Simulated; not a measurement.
# Simulated STM of Rh(100)-(3x1)-I, hollow site

Wanted: filled- and empty-state images of Rh(100)-(3x1)-I, hollow site.

Main program and level: unnamed code; plane-wave DFT, LDA, built-in PAW, in the first sound run; inputs show where later runs differ.

**1. The starting structure**

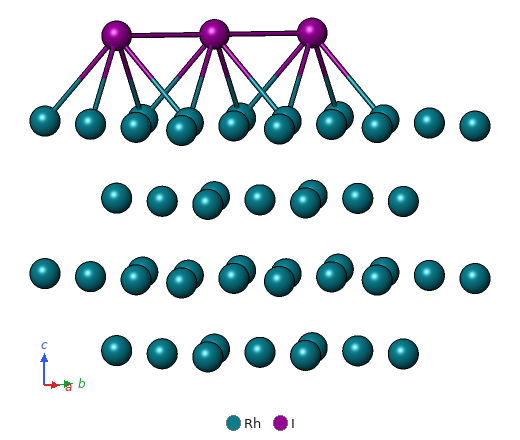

The starting structure, seen from the side, with the c axis up (rhodium blue, iodine purple). 1×3×1 cells are drawn. Bonds to atoms that aren't drawn are left out. Some periodic images of atoms are drawn too.

The cell holds 13 atoms: 12 Rh and 1 I. Its edges and angles: a = 8.061 Å, b = 2.687 Å, c = 24.845 Å, α = 90.0°, β = 90.0°, γ = 90.0°. Vacuum lies along c.

**2. Relaxation**

The structure is relaxed first, because levels and dipoles at a surface follow the positions of the outer atoms.

input.yaml reads:

```yaml
crystal:
  lattice:
    - [8.0610173055, 0.0, 0.0]
    - [0.0, 2.6870057685, 0.0]
    - [0.0, 0.0, 24.8452142084]
  atoms:
    - { symbol: Rh, position: [0.16666667, 0.5, 0.3421182015] }
    - { symbol: Rh, position: [0.5, 0.5, 0.3421182015] }
    - { symbol: Rh, position: [0.83333333, 0.5, 0.3421182015] }
    - { symbol: Rh, position: [0.0, 0.0, 0.4185916818] }
    - { symbol: Rh, position: [0.33333333, 0.0, 0.4185916818] }
    - { symbol: Rh, position: [0.66666667, 0.0, 0.4185916818] }
    - { symbol: Rh, position: [0.16666667, 0.5, 0.4950651621] }
    - { symbol: Rh, position: [0.5, 0.5, 0.4950651621] }
    - { symbol: Rh, position: [0.83333333, 0.5, 0.4950651621] }
    - { symbol: Rh, position: [0.0, 0.0, 0.5715386424] }
    - { symbol: Rh, position: [0.33333333, 0.0, 0.5715386424] }
    - { symbol: Rh, position: [0.66666667, 0.0, 0.5715386424] }
    - { symbol: I, position: [0.1666666667, 0.5, 0.6578817985] }
kpoints:
  mp_grid: { grid: [4, 10, 1] }
hamiltonian:
  xc: lda
scf:
  occupations: { method: fermi_dirac, width: 0.1 }
  convergence: { dr2_threshold: 1.0e-08 }
efield:
  axis: 3
  dipole_correction: true
  ramp_position: 0.97
  ramp_width: 0.06
relax:
  f_tol: 0.015
  max_steps: 90
  constraints: [{ sites: [0, 1, 2, 3, 4, 5] }]
output:
  write_potential: true
  write_density: true
  volumetric_format: npy
```

Run with:

```
> dft run input.yaml --threads 4 --pin off --max-ram 6144MiB --backend cpu --events-out ev --progress --plain --runs-dir out
```

Numbers of over 12 decimals in the logs are rounded to 6 here.

Log:

```text
Engine: dft, aarch64-unknown-linux-gnu
Pseudopotentials: kind: paw
Pseudopotential: Rh, paw, valence charge 17, recommended cutoff 420 eV (normal), Rh.paw
Pseudopotential: I, paw, valence charge 17, recommended cutoff 420 eV (normal), I.paw
Functional definition: SPW92
  exchange = slater_x
  correlation = pw_c
Crystal: 13 atoms, lattice volume = 538.147 Å³
Basis set: ecut = 420 eV, 10605 PW (Γ)
Bands: 133, of which v1, the nominal top of the filled ones, is band 111 counted from 1 (110 counted from 0)
Symmetry: 4 space group operations
Space group: Pmm2 (ITA 25), of the structure as read, at distance tolerance 8.1e-5 Å
k-points: 18 of 40
Non-local potential: Rh, projectors of the file, l = 0: 3, l = 1: 2, l = 2: 2, l = 3: 1
Non-local potential: I, projectors of the file, l = 0: 2, l = 1: 2, l = 2: 2, l = 3: 2
PAW form: soft (Blöchl's): semilocal exchange-correlation on the pseudo side does not see the compensation charge
PAW frozen core: Rh, regenerated for the run's functional, and the local potential with it (the file was generated under x = pbe(κ = 0.804, μ = 0.219515), c = pbe(β = 0.066725))
PAW frozen core: I, regenerated for the run's functional, and the local potential with it (the file was generated under x = pbe(κ = 0.804, μ = 0.219515), c = pbe(β = 0.066725))
PAW one-centre angular grid: Rh, 590 points (default); XC on 64 Gauss nodes
PAW one-centre angular grid: I, 590 points (default); XC on 64 Gauss nodes
Initial density: superposition of atomic densities (neutral atoms: chi_scale 0, normalization atom), corrected by the library's trained network
Initial wavefunctions: pseudopotential atomic-orbital guess
Functional: x = slater, c = lda
SCF iter   1: F=—  HF=-82691.964237 eV  |F-HF|=—  |Δ(HF+E_count)|=         —  Δρ=1.17e-2  dr2=4.36e0  ethr=1.77e-3  p=0.190 e·Å  D=6.38e-2 V/Å  ΔV_dip=-1.59 eV  dr2_dipole=1.27e0  V_vac-E_F(+/−)=3.47/5.06 eV  ⟨swp⟩=8.3  Hψ=10952  notcnv=0  defer=33
efield: sawtooth ramp at fractional position 0.9700 (set: `efield.ramp_position`, or a place that a band, a saddle search or an elastic batch's reference lends), width 0.0600; the density the first Hamiltonian is built on has a dipole p = 0.190 e·Å; the dipole correction subtracts the counter field D = 6.38e-2 V/Å, which shifts the + side's vacuum level by -1.59 eV against the − side's; the planar-averaged density in the ramp window peaks in size at 1.7e-5 e/Å³
preconditioner: auto → LDOS  [metal: Δε(μ)=0.012 eV  Ē_g=5.630 eV  σ=0.100 eV  W_gap=0.03  n_scr=90 (ndim 8)  ℏωp=17.2 eV  f_vac=0.592  D(μ)=21.17/eV (n_scr^D=176)  β→1.0]
SCF iter   2: F=—  HF=-82691.826820 eV  |F-HF|=—  |Δ(HF+E_count)|=   1.37e-1  Δρ=6.80e-3  dr2=2.41e-1  ethr=1.77e-3  p=0.172 e·Å  D=5.79e-2 V/Å  ΔV_dip=-1.44 eV  dr2_dipole=9.04e-3  V_vac-E_F(+/−)=4.00/5.44 eV  ⟨swp⟩=2.1  Hψ=2994  notcnv=0  defer=60
SCF iter   3: F=—  HF=-82691.798393 eV  |F-HF|=—  |Δ(HF+E_count)|=   2.84e-2  Δρ=3.54e-3  dr2=5.66e-2  ethr=1.09e-4  p=0.159 e·Å  D=5.34e-2 V/Å  ΔV_dip=-1.33 eV  dr2_dipole=8.60e-5  V_vac-E_F(+/−)=4.07/5.39 eV  ⟨swp⟩=3.3  Hψ=5753  notcnv=0  defer=60
SCF iter   4: F=—  HF=-82691.785063 eV  |F-HF|=—  |Δ(HF+E_count)|=   1.33e-2  Δρ=5.47e-4  dr2=4.27e-3  ethr=2.56e-5  p=0.161 e·Å  D=5.41e-2 V/Å  ΔV_dip=-1.34 eV  dr2_dipole=1.08e-5  V_vac-E_F(+/−)=4.09/5.43 eV  ⟨swp⟩=2.8  Hψ=4761  notcnv=0  defer=60
SCF iter   5: F=—  HF=-82691.784725 eV  |F-HF|=—  |Δ(HF+E_count)|=   3.38e-4  Δρ=2.00e-4  dr2=5.37e-4  ethr=1.93e-6  p=0.161 e·Å  D=5.41e-2 V/Å  ΔV_dip=-1.35 eV  dr2_dipole=5.41e-7  V_vac-E_F(+/−)=4.10/5.45 eV  ⟨swp⟩=2.0  Hψ=3336  notcnv=0  defer=60
SCF iter   6: F=—  HF=-82691.784764 eV  |F-HF|=—  |Δ(HF+E_count)|=   3.85e-5  Δρ=8.40e-5  dr2=6.57e-5  ethr=2.43e-7  p=0.161 e·Å  D=5.41e-2 V/Å  ΔV_dip=-1.34 eV  dr2_dipole=9.60e-8  V_vac-E_F(+/−)=4.11/5.46 eV  ⟨swp⟩=2.2  Hψ=3530  notcnv=0  defer=60
SCF iter   7: F=—  HF=-82691.784759 eV  |F-HF|=—  |Δ(HF+E_count)|=   4.40e-6  Δρ=2.87e-5  dr2=7.18e-6  ethr=2.97e-8  p=0.161 e·Å  D=5.42e-2 V/Å  ΔV_dip=-1.35 eV  dr2_dipole=2.95e-9  V_vac-E_F(+/−)=4.12/5.46 eV  ⟨swp⟩=2.2  Hψ=3446  notcnv=0  defer=60
SCF iter   8: F=—  HF=-82691.785453 eV  |F-HF|=—  |Δ(HF+E_count)|=   6.94e-4  Δρ=1.08e-5  dr2=1.25e-6  ethr=3.25e-9  p=0.161 e·Å  D=5.42e-2 V/Å  ΔV_dip=-1.35 eV  dr2_dipole=1.52e-8  V_vac-E_F(+/−)=4.12/5.46 eV  ⟨swp⟩=2.3  Hψ=3589  notcnv=0  defer=60
SCF iter   9: F=—  HF=-82691.785456 eV  |F-HF|=—  |Δ(HF+E_count)|=   3.16e-6  Δρ=3.50e-6  dr2=1.92e-7  ethr=5.66e-10  p=0.161 e·Å  D=5.42e-2 V/Å  ΔV_dip=-1.35 eV  dr2_dipole=1.05e-8  V_vac-E_F(+/−)=4.12/5.46 eV  ⟨swp⟩=2.1  Hψ=3195  notcnv=0  defer=60
SCF iter  10: F=—  HF=-82691.785456 eV  |F-HF|=—  |Δ(HF+E_count)|=   2.61e-7  Δρ=1.20e-6  dr2=1.17e-8  ethr=8.67e-11  p=0.161 e·Å  D=5.42e-2 V/Å  ΔV_dip=-1.35 eV  dr2_dipole=3.49e-10  V_vac-E_F(+/−)=4.12/5.46 eV  ⟨swp⟩=2.1  Hψ=3264  notcnv=0  defer=60
SCF iter  11: F=-82691.785456 eV  HF=-82691.785456 eV  |F-HF|=6.05e-9  |Δ(HF+E_count)|=   9.14e-9  Δρ=3.88e-7  dr2=9.73e-10  ethr=4.52e-12  p=0.161 e·Å  D=5.42e-2 V/Å  ΔV_dip=-1.35 eV  dr2_dipole=6.25e-11  V_vac-E_F(+/−)=4.12/5.46 eV  ⟨swp⟩=9.3  Hψ=16031  notcnv=0
SCF 1 converged in 11 iterations: F = -82691.785456 eV  dr2 = 9.73e-10
  greatest PAW one-centre occupation: 1.000 electrons in one spin orbital (limit 2), on the I atom at site 12 (counted from 0), in its partial waves of l = 2
relax step   1: F+E_penalty+E_count = -82691.78545624 eV  Δ(F+E_penalty+E_count) = +0.000e0 eV  max|allowed force component| = 9.778e-1 eV/Å  Δτ_max = 0.0000 Å  (11 SCF iters, accepted)
Initial density: handed on by an earlier stage of this run
Initial wavefunctions: those handed on with the density
iter 1 solved again at ethr=1.70e-3 eV; its pass at ethr=3.10e-3 eV (dr2=3.76e0 eV) is discarded
SCF iter   1: F=—  HF=-82692.085116 eV  |F-HF|=—  |Δ(HF+E_count)|=         —  Δρ=1.06e-2  dr2=3.70e0  ethr=1.70e-3  p=0.161 e·Å  D=5.42e-2 V/Å  ΔV_dip=-1.35 eV  dr2_dipole=1.14e0  V_vac-E_F(+/−)=4.09/5.43 eV  ⟨swp⟩=1.0  Hψ=9349  notcnv=0  defer=52
efield: sawtooth ramp at fractional position 0.9700 (set: `efield.ramp_position`, or a place that a band, a saddle search or an elastic batch's reference lends), width 0.0600; the density the first Hamiltonian is built on has a dipole p = 0.161 e·Å; the dipole correction subtracts the counter field D = 5.42e-2 V/Å, which shifts the + side's vacuum level by -1.35 eV against the − side's; the planar-averaged density in the ramp window peaks in size at 1.3e-6 e/Å³
[...]
SCF iter  10: F=-82692.046412 eV  HF=-82692.046412 eV  |F-HF|=1.00e-9  |Δ(HF+E_count)|=   7.27e-8  Δρ=6.02e-7  dr2=5.72e-9  ethr=4.52e-12  p=0.177 e·Å  D=5.94e-2 V/Å  ΔV_dip=-1.48 eV  dr2_dipole=1.32e-10  V_vac-E_F(+/−)=3.98/5.45 eV  ⟨swp⟩=9.3  Hψ=16130  notcnv=0
SCF 3 converged in 10 iterations: F = -82692.046412 eV  dr2 = 5.72e-9
relax step   3: F+E_penalty+E_count = -82692.04641160 eV  Δ(F+E_penalty+E_count) = -3.964e-2 eV  max|allowed force component| = 1.387e-1 eV/Å  Δτ_max = 0.1680 Å  (10 SCF iters, accepted)
[...]
relax step   4: F+E_penalty+E_count = -82692.05033546 eV  Δ(F+E_penalty+E_count) = -3.924e-3 eV  max|allowed force component| = 3.840e-2 eV/Å  Δτ_max = 0.0136 Å  (8 SCF iters, accepted)
SCF iter   1: F=—  HF=-82692.050179 eV  |F-HF|=—  |Δ(HF+E_count)|=         —  Δρ=4.60e-4  dr2=2.55e-3  ethr=7.21e-6  p=0.176 e·Å  D=5.92e-2 V/Å  ΔV_dip=-1.47 eV  dr2_dipole=5.99e-4  V_vac-E_F(+/−)=3.98/5.45 eV  ⟨swp⟩=2.2  Hψ=4274  notcnv=0  defer=65
efield: sawtooth ramp at fractional position 0.9700 (set: `efield.ramp_position`, or a place that a band, a saddle search or an elastic batch's reference lends), width 0.0600; the density the first Hamiltonian is built on has a dipole p = 0.176 e·Å; the dipole correction subtracts the counter field D = 5.92e-2 V/Å, which shifts the + side's vacuum level by -1.47 eV against the − side's; the planar-averaged density in the ramp window peaks in size at 7.3e-6 e/Å³
preconditioner: auto → LDOS  [metal: Δε(μ)=0.006 eV  Ē_g=5.853 eV  σ=0.100 eV  W_gap=0.01  n_scr=90 (ndim 8)  ℏωp=17.2 eV  f_vac=0.601  D(μ)=20.86/eV (n_scr^D=160)  β→1.0]
SCF iter   2: F=—  HF=-82692.050057 eV  |F-HF|=—  |Δ(HF+E_count)|=   1.21e-4  Δρ=1.91e-4  dr2=2.28e-4  ethr=1.15e-6  p=0.176 e·Å  D=5.91e-2 V/Å  ΔV_dip=-1.47 eV  dr2_dipole=2.09e-5  V_vac-E_F(+/−)=3.98/5.45 eV  ⟨swp⟩=2.0  Hψ=3476  notcnv=0  defer=65
SCF iter   3: F=—  HF=-82692.050066 eV  |F-HF|=—  |Δ(HF+E_count)|=   9.27e-6  Δρ=1.39e-4  dr2=1.25e-4  ethr=1.03e-7  p=0.176 e·Å  D=5.92e-2 V/Å  ΔV_dip=-1.47 eV  dr2_dipole=5.94e-6  V_vac-E_F(+/−)=3.98/5.45 eV  ⟨swp⟩=3.0  Hψ=4960  notcnv=0  defer=65
SCF iter   4: F=—  HF=-82692.050034 eV  |F-HF|=—  |Δ(HF+E_count)|=   3.26e-5  Δρ=2.09e-5  dr2=6.25e-6  ethr=5.65e-8  p=0.176 e·Å  D=5.91e-2 V/Å  ΔV_dip=-1.47 eV  dr2_dipole=1.36e-7  V_vac-E_F(+/−)=3.98/5.45 eV  ⟨swp⟩=2.4  Hψ=3860  notcnv=0  defer=65
SCF iter   5: F=—  HF=-82692.050710 eV  |F-HF|=—  |Δ(HF+E_count)|=   6.76e-4  Δρ=9.32e-6  dr2=7.09e-7  ethr=2.83e-9  p=0.176 e·Å  D=5.92e-2 V/Å  ΔV_dip=-1.47 eV  dr2_dipole=1.99e-10  V_vac-E_F(+/−)=3.98/5.45 eV  ⟨swp⟩=2.7  Hψ=3926  notcnv=0  defer=65
SCF iter   6: F=—  HF=-82692.050711 eV  |F-HF|=—  |Δ(HF+E_count)|=   9.33e-7  Δρ=2.97e-6  dr2=9.50e-8  ethr=3.21e-10  p=0.176 e·Å  D=5.92e-2 V/Å  ΔV_dip=-1.47 eV  dr2_dipole=1.88e-9  V_vac-E_F(+/−)=3.98/5.45 eV  ⟨swp⟩=2.2  Hψ=3343  notcnv=0  defer=65
SCF iter   7: F=-82692.050711 eV  HF=-82692.050711 eV  |F-HF|=9.43e-9  |Δ(HF+E_count)|=   3.06e-8  Δρ=1.00e-6  dr2=5.75e-9  ethr=4.52e-12  p=0.176 e·Å  D=5.92e-2 V/Å  ΔV_dip=-1.47 eV  dr2_dipole=7.11e-11  V_vac-E_F(+/−)=3.98/5.45 eV  ⟨swp⟩=8.7  Hψ=18269  notcnv=0
SCF 5 converged in 7 iterations: F = -82692.050711 eV  dr2 = 5.75e-9
relax step   5: F+E_penalty+E_count = -82692.05071126 eV  Δ(F+E_penalty+E_count) = -3.758e-4 eV  max|allowed force component| = 7.658e-3 eV/Å  Δτ_max = 0.0076 Å  (7 SCF iters, accepted)
NSCF: frozen V_eff on 18 k-points
the search or the solves at the SCF's close seem to have found levels that the self-consistency loop had missed (the run counts 1). By its estimate they hold under 1e-12 electrons; where the run keeps them, the occupations were computed again with them
WARN: The output density's exchange-correlation potential varies sharply where the density is thin. Do not read a vacuum level from v_tot or v_xc, or from such a field of the output density. On a cell that repeats whose density bears no net charge and no dipole along the vacuum's axis use v_es (v_loc + v_h of the components); under efield.dipole_correction with no amplitude use v_es + v_field, which holds any externa [...]
SCF converged after 7 iterations
Free energy (F): -82692.050711 eV
Harris-Foulkes:  -82692.050711 eV  (|F-HF|=9.43e-9)
Internal energy: -82691.368229 eV  (E = F + TS)
E sigma→0 (E₀):  -82691.709470 eV
Entropy (-TS):   -0.682482 eV (-52.499 meV/atom)
Fermi energy:    4.374815 eV
Dipole field:    D = 0.059171 V/Å  (p = 0.175973 e·Å, saw-weighted, corrected)
Work function:   Φ+ = 3.9794 eV   Φ− = 5.4495 eV
Levels:          The Fermi level and band energies are counted from a zero that moves with the ramp; work functions are not
--- Per-component energies (eV) ---
  E_band       = -5090.613624
  E_kinetic    = 7075.472876
  E_local      = -400761.357900  (includes V_loc(G=0)·N_el)
  E_nonlocal   = 4251.220433
  E_hartree    = 195754.177727
  E_xc         = -2769.243614
  E_vxc        = -3459.414403  (∫ρ·V_xc dr)
  E_paw        = -46230.623927  (= ΣΔE_a)
  E_vpaw       = -3714.803234  (= ΣTr[D̂ρ^β])
  E_aug_tail   = 0.009043  (compensation charges beyond the density's cutoff)
  E_efield     = 0.005206  (sawtooth field / dipole correction)
  E_vefield    = 9.905527  (∫n·V_field dr)
  E_ewald      = 159980.720927
  E_core_change = 8.251001  (= ΣΔE_core)
  E_smearing   = -0.682482  (= −TS)
  E_closure    = -0.000000  (closes the sum)
  Σ components = -82692.050711   (vs F -82692.050711, Δ=0.00e0)
--- Forces (eV/Å), atoms counted from 1 ---
  atom   1  Rh     0.00000000     0.00000000     0.88853252
  atom   2  Rh    -0.01174321     0.00000000     0.96947110
  atom   3  Rh     0.01174321     0.00000000     0.96947110
  atom   4  Rh     0.01314641     0.00000000    -0.85652200
  atom   5  Rh    -0.01314641     0.00000000    -0.85652200
  atom   6  Rh     0.00000000     0.00000000    -1.10982090
  atom   7  Rh     0.00000000     0.00000000     0.00023309
  atom   8  Rh    -0.00765787     0.00000000    -0.00047348
  atom   9  Rh     0.00765787     0.00000000    -0.00047348
  atom  10  Rh    -0.00170066     0.00000000    -0.00259951
  atom  11  Rh     0.00170066     0.00000000    -0.00259951
  atom  12  Rh     0.00000000     0.00000000     0.00523897
  atom  13  I      0.00000000     0.00000000    -0.00389591
  max |Σ_I F_I| component: 4.00e-5 eV/Å
--- Band table (eV; the first three rows and the last of 18) ---
  k-point 0: bands = [... 107 lower, 4.0228, 4.0639, 4.1988, 4.2293, 4.3908, 4.4209, 4.4678, 4.4819, ... 18 higher]
  k-point 1: bands = [... 107 lower, 3.9291, 4.0498, 4.2066, 4.2803, 4.3335, 4.4004, 4.4590, 4.4744, ... 18 higher]
  k-point 2: bands = [... 107 lower, 3.7925, 4.0181, 4.1228, 4.2367, 4.2545, 4.3628, 4.3633, 4.4313, ... 18 higher]
  k-point 17: bands = [... 107 lower, 4.7526, 4.8018, 4.9071, 4.9306, 4.9316, 5.1980, 5.2414, 5.3616, ... 18 higher]
--- Relaxed structure (5 steps of the walk, 5 accepted, 0 SCFs on fresh bases) ---
  F+E_penalty+E_count = -82692.05071126 eV   max|allowed force component| = 7.658e-3 eV/Å
  atoms:
    - { symbol: Rh, position: [0.166667, 0.5, 0.342118] }
    - { symbol: Rh, position: [0.500000, 0.5, 0.342118] }
    - { symbol: Rh, position: [0.833333, 0.5, 0.342118] }
    - { symbol: Rh, position: [1.6666666615193186e-9, 0.0, 0.4185916818] }
    - { symbol: Rh, position: [0.333333, 0.0, 0.4185916818] }
    - { symbol: Rh, position: [0.666667, 0.0, 0.4185916818] }
    - { symbol: Rh, position: [0.166667, 0.5, 0.492934] }
    - { symbol: Rh, position: [0.499159, 0.5, 0.493114] }
    - { symbol: Rh, position: [0.834174, 0.5, 0.493114] }
    - { symbol: Rh, position: [-0.00805104, 0.0, 0.567323] }
    - { symbol: Rh, position: [0.341384, 0.0, 0.567323] }
    - { symbol: Rh, position: [0.666667, 0.0, 0.564662] }
    - { symbol: I, position: [0.166667, 0.5, 0.643468] }
```

Run time: 5.6 min. Hardware: 4 threads of Arm Neoverse N1, shared host; peak memory 2.1 GiB; 22 min of CPU time.

Step by step:

```csv
step,energy less that of the first step (eV),largest force component (eV/Å)
1,0.0000,0.9778
2,-0.2213,0.3874
3,-0.2610,0.1387
4,-0.2649,0.0384
5,-0.2653,0.0077
```

The run keeps the 4 symmetry operations that it works with, so distortions that break them were not tested.

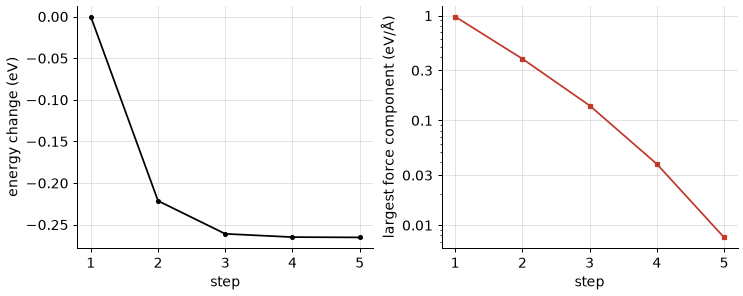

Energy and largest force along the relaxation.

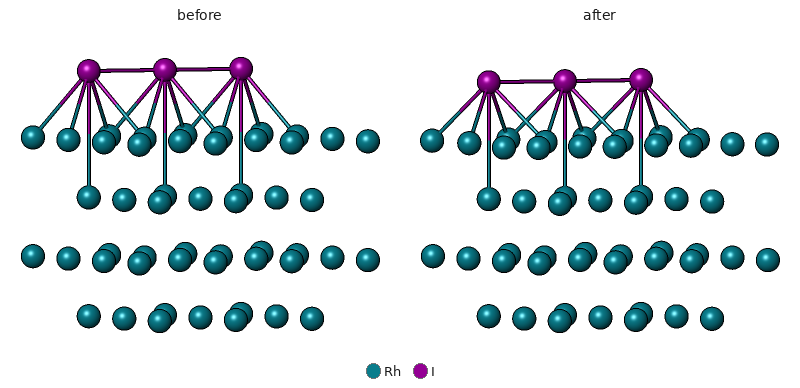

Before and after, at one scale. Bonds to atoms that aren't drawn are left out.

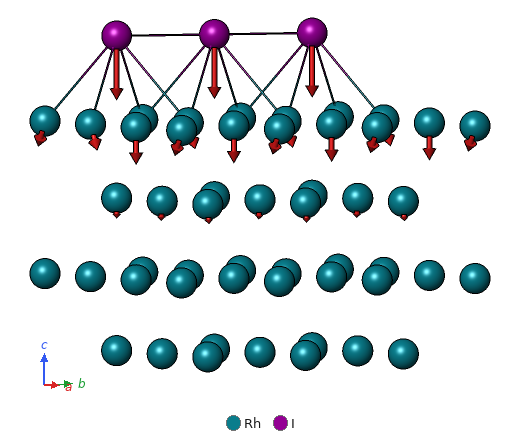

Displacements in the relaxation, exaggerated; the longest in the cell stands for 0.36 Å. Bonds to atoms that aren't drawn are left out. 1×3×1 cells are drawn. Some periodic images of atoms are drawn too.

The atoms that moved most (Å):

```csv
atom,dx,dy,dz,length
I13,0.000,0.000,-0.358,0.358
Rh12,0.000,0.000,-0.171,0.171
Rh11,0.065,0.000,-0.105,0.123
Rh10,-0.065,0.000,-0.105,0.123
Rh7,0.000,0.000,-0.053,0.053
Rh9,0.007,0.000,-0.048,0.049
Rh8,-0.007,0.000,-0.048,0.049
```

This step gave:

- energy at zero smearing: -82691.7095 eV
- work function, upper face: 3.979 eV
- work function, lower face: 5.449 eV
- dipole along the normal: 0.1760 e·Å
- step between the vacuum levels: -1.470 eV

The relaxation took 5 steps and lowered the energy by 0.27 eV; the largest force on the free atoms ends at 0.0077 eV/Å.

The work function of the upper face is 3.98 eV.

(Continued in part 2 of 3.)

[Logs are printed without paths, hosts, clocks, repeated set-up lines and the standing remarks that a program may print on its own settings, such as how far it seeks lower states.]

[Hosts, paths, dates, database ids (printed as entryN), source tags and the programs' standing remarks are cut or masked in the printed files.]
